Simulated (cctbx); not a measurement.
# Bonding in the diffraction of SnSe

SnSe (space group Fm3̄m, No. 225), a = 5.994 Å. Static structure factors of the conventional cell, from a PBE density from GPAW (a 450 eV cutoff and 6 × 6 × 6 k-points), are set against those of free spherical atoms at the same places. The cell and the atoms were relaxed with PBE first. The right panel gives the relative changes of the structure factors for X-rays and for electrons, without the weakest reflections.

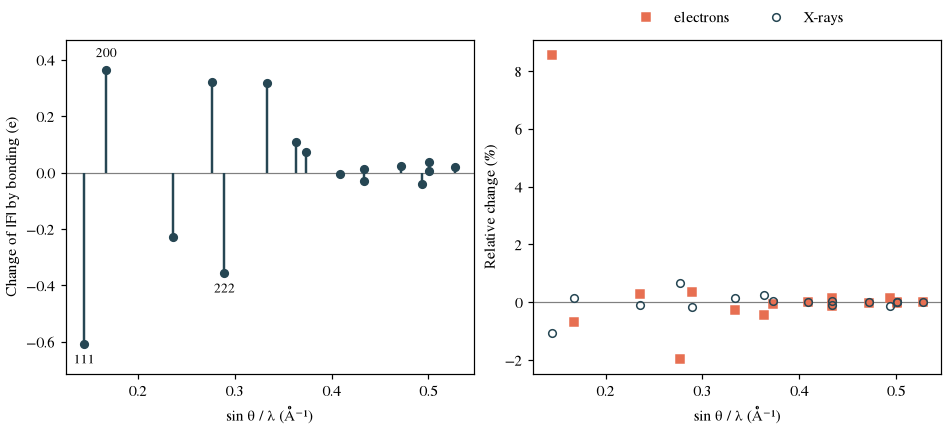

Among the reflections shown the largest change is on 111: |F| goes from 56.90 to 56.29 e, a change of −1.1 %. Electrons feel the nuclei and the electrons together, and at low angles the two nearly cancel, so the same change of density weighs more: for electrons the structure factor of 111 changes by 8.6 %, for X-rays by −1.1 %.

```
reflection  d (Å)  free atoms (e)  crystal (e)  change (e)
       111  3.460           56.90        56.29      −0.607
       200  2.997          282.84       283.21       0.365
       220  2.119          255.02       254.80      −0.227
       311  1.807           47.78        48.11       0.323
       222  1.730          235.89       235.54      −0.356
       400  1.498          221.11       221.43       0.317
       331  1.375           41.31        41.42       0.108
       420  1.340          208.98       209.05       0.074
```

Values given without a source come from calculations.

Wall times in the study that this comes from, which may hold more runs than are used here (SnSe), on shared hosts:

| program | run | level | atoms | k-mesh | cutoff | hardware | wall time |
| --- | --- | --- | --- | --- | --- | --- | --- |
| GPAW | SCF and density | PBE | 2 | 6×6×6 | 450 eV | 4 MPI ranks of Arm Neoverse N1 | 7.6 s |
| cctbx | structure factors | – | – | – | – | 1 thread of Arm Neoverse N1 | 0.43 s |

Each time is that of one step. Some steps read the files of earlier runs, which need not all be listed here.
